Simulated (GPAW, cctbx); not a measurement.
# How far are the atoms of BaLiF3 from free atoms?

Question: by how much does bonding change the X-ray structure factors of BaLiF3, how firmly does DFT give the change, and what does a routine refinement make of it?

The structure was built from the perovskite structure type, with a starting volume within about 10 % of a database entry's, and then relaxed; it need not be the stable form. All numbers below are calculated.

### 1. Find the equilibrium geometry

The density hangs on the geometry, so cell and atoms are relaxed first, with the symmetry held. The cutoff is set higher than for the density because stress converges slowly with plane waves.

Settings: GPAW 26.7.0, PBE, 900 eV, 4×4×4 k-points, Fermi–Dirac width 0.05 eV, BFGS to 0.03 eV/Å.

```text
cell
1.0
     4.137251823    0.000000000    0.000000000
     0.000000000    4.137251823    0.000000000
     0.000000000    0.000000000    4.137251823
Ba Li F
1 1 3
Direct
0.000000000 0.000000000 0.000000000
0.500000000 0.500000000 0.500000000
0.000000000 0.500000000 0.500000000
0.500000000 0.000000000 0.500000000
0.500000000 0.500000000 0.000000000
```

```console
$ OMP_NUM_THREADS=1 mpirun -n 4 gpaw python run.py > gpaw.log
```

```text
BFGS:    0      -26.558433        0.428794
BFGS:    1      -26.563410        0.411281
BFGS:    2      -26.593088        0.059715
BFGS:    3      -26.601413        0.006148
cell  4.0297 4.0297 4.0297  90.00 90.00 90.00
volume 65.435 A^3, largest force 0.000 eV/A, largest stress 0.08 GPa
```

After 3 steps the volume has changed by -7.6 % and the energy by -0.043 eV; the largest stress left is 0.08 GPa. It took 19 s on 4 cores of Intel(R) Xeon(R) Platinum 8559C (Emerald Rapids) (shared host), peak memory 0.8 GiB.

Relaxed structure: Pm-3m (no. 221), a = 4.0297 Å, b = 4.0297 Å, c = 4.0297 Å, α = 90.00°, β = 90.00°, γ = 90.00°.

| atom | mult. | x | y | z |
| --- | --- | --- | --- | --- |
| Ba1 | 1 | 0 | 0 | 0 |
| F1 | 3 | 0 | 1/2 | 1/2 |
| Li1 | 1 | 1/2 | 1/2 | 1/2 |

### 2. The all-electron density

X-rays see the whole electron density, so the PAW density is rebuilt with its core regions. Subtracting spherical free atoms from the same code cancels the cores and leaves the deformation density Δρ, the part due to bonding.

Settings: PBE, 550 eV, 5×5×5 k-points, Fermi–Dirac width 0.05 eV; primitive cell of 5 atoms.

```console
$ OMP_NUM_THREADS=1 mpirun -n 4 gpaw python run.py > gpaw.log
```

```text
|iter:   1|       0s |  -27.530176 | -0.25 |       |
|iter:   2|       1s |  -27.233707 | -1.83 | -1.13 |
|iter:   3|       1s |  -26.315924 | -0.73 | -1.17 |
...
|iter:   7|       2s |  -26.326442c| -5.96 | -3.33 |
|iter:   8|       2s |  -26.326445c| -7.11 | -3.87 |
|iter:   9|       2s |  -26.326445c| -7.93c| -4.95c|
```

```text
grid (48, 48, 48)  electrons 86.000  moved by bonding 0.921 e
deformation density beyond 0.5 A of the nuclei: max 0.162, min -0.042 e/A^3
atom        x       y       z   Voronoi charge  moment
Ba1    0.0000  0.0000  0.0000      0.249       0.00
F 2    0.0000  0.5000  0.5000     -0.132       0.00
F 3    0.5000  0.0000  0.5000     -0.132       0.00
F 4    0.5000  0.5000  0.0000     -0.132       0.00
Li5    0.5000  0.5000  0.5000      0.147       0.00
mean inner potential of superposed free atoms 19.112 V
total magnetic moment 0.000 muB
```

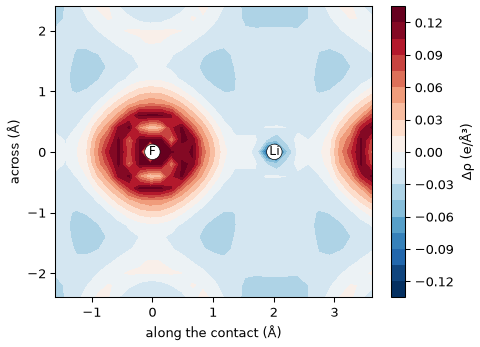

Deformation density in a plane through the shortest contact of the F atom at the origin; red gains electrons, blue loses them.

F gains most (-0.13 e) and Ba loses most (+0.25 e), as electronegativity suggests. Such charges fall far short of formal ones, since overlapping free atoms already put density on their neighbours. Along the shortest contact from the F atom at the map's origin, F–Li at 2.01 Å, Δρ is +0.03 e/Å³ at the midpoint and highest, +0.16, 0.58 Å from F (points within 0.5 Å of a nucleus left out): little piles up between the atoms, as in an ionic contact (the run has a band gap). At the midpoints of other shortest contacts it is -0.01 (Ba–F, 2.85 Å) and -0.02 (F–F, 2.85 Å) e/Å³. Point values carry grid noise of about 0.01 e/Å³. The run needed 9 iterations, 6.1 s.

### 3. Structure factors

The Fourier components of Δρ, added to those of the free atoms, give the static X-ray structure factors; the Mott–Bethe relation turns them into the Fourier components V of the potential that fast electrons feel.

```text
static structure factors of the conventional cell: F in electrons, V (Mott-Bethe) in volts
   h  k  l      d  |F| table  |F| free   |F| DFT   change   |V| free  |V| DFT  change %
   0  1  0  4.0297    39.526    39.611    39.307   -0.305     4.992    5.338      6.9
   0  1  1  2.8494    40.861    40.907    40.724   -0.183     5.171    5.276      2.0
   1  1  1  2.3265    61.272    61.166    61.824    0.658     7.141    6.892     -3.5
   0  2  0  2.0148    60.832    60.743    61.166    0.423     7.182    7.062     -1.7
   0  2  1  1.8021    32.870    32.942    32.811   -0.131     2.515    2.545      1.2
   1  2  1  1.6451    34.889    34.931    34.843   -0.088     2.857    2.873      0.6
   0  2  2  1.4247    50.438    50.400    50.395   -0.005     5.062    5.062      0.0
   1  2  2  1.3432    29.630    29.645    29.640   -0.005     1.814    1.815      0.0
   0  3  0  1.3432    29.630    29.645    29.609   -0.036     1.814    1.819      0.2
   0  3  1  1.2743    31.604    31.586    31.590    0.004     2.095    2.094     -0.0
   1  3  1  1.2150    43.018    43.027    42.994   -0.033     3.823    3.827      0.1
   2  2  2  1.1633    44.164    44.158    44.112   -0.047     3.966    3.970      0.1
   0  3  2  1.1176    27.460    27.452    27.445   -0.007     1.448    1.448      0.0
   1  3  2  1.0770    29.228    29.196    29.201    0.005     1.690    1.690     -0.0
```

The largest X-ray change is +0.66 e on 111, 1.1 % of |F|. For electrons V goes as (Z − F)/g², so a change of F counts against Z − F, which is small at low angle and wherever the atoms' terms cancel: |V| of 010 moves by +6.9 % (4.99 to 5.34 V) against -0.8 % in |F|. The tabulated Hartree–Fock atoms differ from the free DFT atoms by up to 0.11 e, so the choice of reference atom matters too.

### 4. The functional ladder

The same geometry is run with other functionals, to see whether the bonding signal is larger than the spread between approximations. Free atoms are LDA for LDA and PBE otherwise. Any other changed setting is in the row's label.

| run | ΔF 111 (e) | ΔF 020 (e) | ΔF 010 (e) | q(F) (e) | moved (e) | time |
| --- | --- | --- | --- | --- | --- | --- |
| PBE | +0.658 | +0.423 | -0.305 | -0.132 | 0.921 | 6.1 s |
| LDA | +0.595 | +0.371 | -0.311 | -0.125 | 0.850 | 5.8 s |
| revPBE | +0.692 | +0.451 | -0.304 | -0.135 | 0.967 | 6 s |

At the base's settings ΔF(111) spans +0.595 to +0.692 e, a spread of 15 % of the PBE value; over the three listed reflections the spread is at most 19 %, so sign and size hold across the functionals. Times are from shared hosts.

### 5. Refining ordinary atoms against data with bonding

Routine crystallography fits spherical atoms. To see the bias, intensities are simulated from tabulated atoms plus the DFT change ΔF, so that bonding alone can misfit (2108 reflections of the full sphere, merged to the counts below, to 0.5 Å, 0.5 % proportional noise plus counting noise, assumed isotropic U as listed, Δρ smeared by the mean U) and refined with cctbx over different ranges.

| range | data | R1 | GooF | U Ba1 (true 0.005) | U F1 (true 0.0091) | U Li1 (true 0.0111) | largest shift (Å) | Δρ max, min (e/Å³) |
| --- | --- | --- | --- | --- | --- | --- | --- | --- |
| all data | 79 | 0.0020 | 1.53 | 0.0050 | 0.0090 | 0.0117 | 0.0000 | 0.16, -0.08 |
| low resolution, d > 0.84 | 23 | 0.0029 | 2.48 | 0.0049 | 0.0089 | 0.0116 | 0.0000 | 0.13, -0.05 |
| high order, d < 0.75 | 49 | 0.0014 | 0.94 | 0.0050 | 0.0090 | 0.0116 | 0.0000 | 0.09, -0.04 |
| occupancies free, d > 0.7 | 36 | 0.0018 | 1.50 | 0.0050 | 0.0099 | 0.0123 | 0.0000 | 0.09, -0.05 |

With all data GooF is 1.53, so the misfit of spherical atoms stands above the noise; the top residual peak lies 0.76 Å from F and 1.26 Å from Li. No U is off by more than 3 s.u. at low resolution. Symmetry fixes every coordinate, so the shifts are zero by construction. With Ba1 held at 1 and the scale free, the other occupancies refine to F1 1.020(0.004) and Li1 1.011(0.018), on sites that are all full: they absorb part of the misfit, and only ratios to the fixed site mean anything.

### 6. Answer

Bonding moves 0.92 e in the primitive cell of BaLiF3 and changes the structure factors of the conventional cell in the table above by at most 0.66 e (111, 1.1 %). The shortest bond, F–Li, has Δρ = +0.03 e/Å³ at its midpoint, which with the charge transfer marks a mainly ionic contact. At the base's settings ΔF(111) spans +0.595 to +0.692 e, a spread of 15 % of the PBE value; over the three listed reflections the spread is at most 19 %, so sign and size hold across the functionals. With all data GooF is 1.53, so the misfit of spherical atoms stands above the noise. Limits: static density, frozen cores, no spin–orbit coupling.

[Outputs are excerpts: Python notices, other lines and further rows are left out; steps that failed or that the build refused (PBEsol, TPSS) are not shown.]

[Logs are printed without paths, hosts, clocks, repeated set-up lines and the standing remarks that a program may print on its own settings, such as how far it seeks lower states.]
